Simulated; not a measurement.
**H7NOSi3 (SMILES O[Si]N([SiH3])[SiH3]): density, localisation and related maps**

```xyz
12

O     1.9094    2.0222    0.4327
Si    0.3782    2.0133   -0.1680
N    -0.1278    0.3297   -0.1024
Si    0.7758   -1.0482    0.4638
Si   -1.7492    0.0113   -0.6840
H     2.3469    1.2168    0.7302
H     0.9550   -2.0458   -0.6218
H     0.0861   -1.6995    1.6067
H     2.1271   -0.6217    0.9246
H    -1.7089   -0.9527   -1.8150
H    -2.5792   -0.5787    0.3990
H    -2.3362    1.2982   -1.1317
```

Geometry: PBE0-D4/def2-TZVP.

All numbers below come from an electronic-structure code, RKS PBE0-D4/def2-TZVPP.

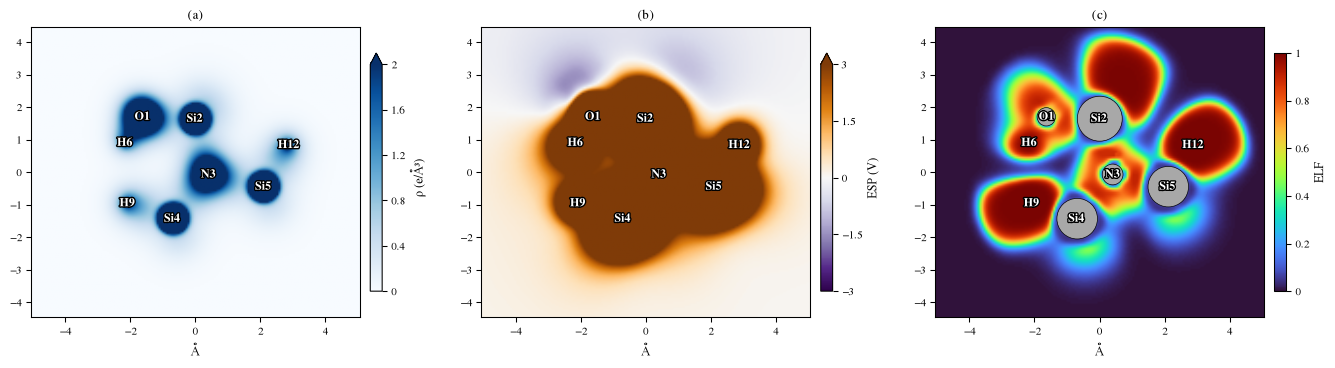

Figure 1. (a) total electron density; (b) molecular electrostatic potential; (c) ELF on the plane of atoms O1, Si2 and N3. Grey discs cover the atomic cores in the ELF map.

### Interpret the plot.

The plane passes through O, Si, N and H nuclei. Si–O (1.64 Å): ρ at the midpoint is about 1.2 e/Å³; the ELF peaks at about 0.85 between the atoms: a polar covalent bond. Si–N (1.74 Å): ρ is about 1.1 e/Å³ halfway; the ELF peaks at about 0.90 between the atoms; a polar covalent bond. O–H (0.96 Å): the density is about 3.8 e/Å³ at the midpoint; the ELF climbs to about 1 towards the hydrogen, as it does in any bond to H; an ordinary covalent bond to hydrogen. Si–H (1.48 Å): ρ is about 0.82 e/Å³ halfway; the ELF climbs to about 1 towards the hydrogen. The ELF also peaks beside O1 and Si2, away from the bonds: lone-pair regions. In this plane, outside the dense part of the molecule, the potential is most negative (−1.5 V) near O1.

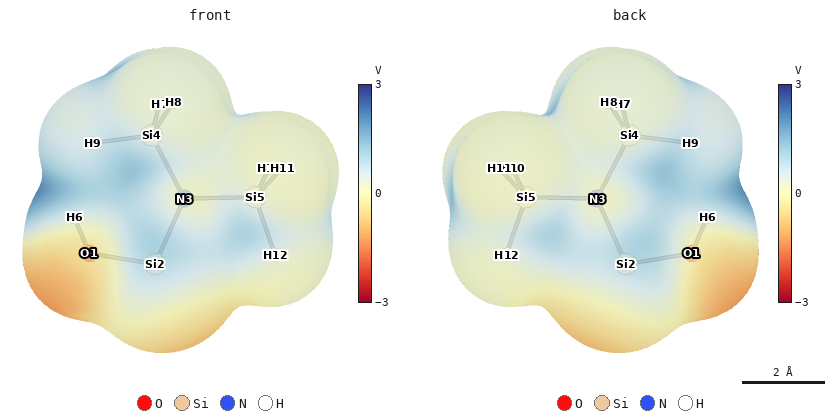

Figure 2. The molecular electrostatic potential painted on the density surface at 0.002 e/bohr³, seen from the front and from behind; the colour scale runs from red (negative) to blue (positive).

### Which sites attract a positive test charge, and which a negative one?

A positive charge is drawn to the negative regions and a negative charge to the positive ones. The most negative region (about −1.3 V) lies over O1, the most positive (about +2.0 V) over H6. O1 is a likely acceptor of a hydrogen bond.

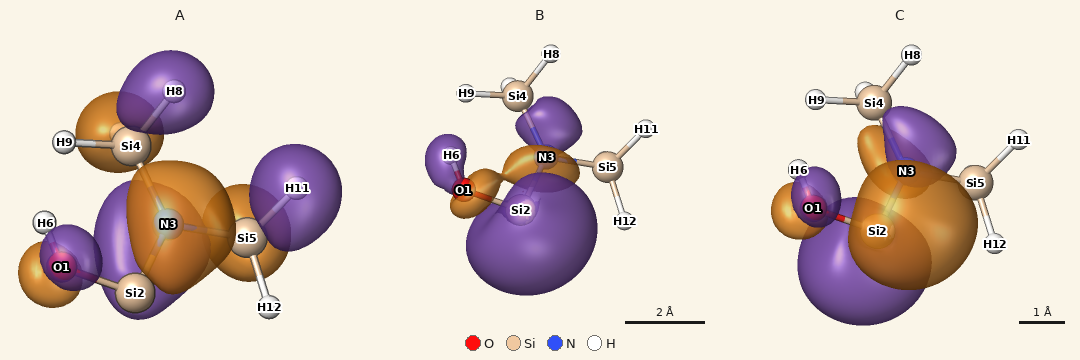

Figure 3. Three frontier orbitals at ±0.08 Å⁻³ᐟ² (orange and purple are the two phases), in no order.

### Which picture is the HOMO−1, the HOMO and the LUMO?

A is the HOMO−1 (−8.27 eV). By Hirshfeld shares it lies mainly on N3 (about 40 %), Si5 (about 10 %), Si4 (about 10 %), Si2 (about 10 %), H10 (about 5 %) and H11 (about 5 %). B is the HOMO (−6.99 eV). By Hirshfeld shares it lies mainly on Si2 (about 75 %) and N3 (about 10 %). C is the LUMO (−1.23 eV). Its weight (Hirshfeld) is mainly on Si2 (about 75 %), N3 (about 10 %) and O1 (about 10 %).

### What is the HOMO–LUMO gap?

5.76 eV between the orbital energies.

Time and hardware: a run of the PBE0-D4/def2-TZVPP single point behind this (12 atoms in its input) needed 2.2 s on 4 threads of Intel Xeon 6975P-C. The command was `dft run in.yaml --threads 4 --pin off --events-out ev --progress --plain --max-ram 10444MiB`. The host was shared, and the program was a development build.
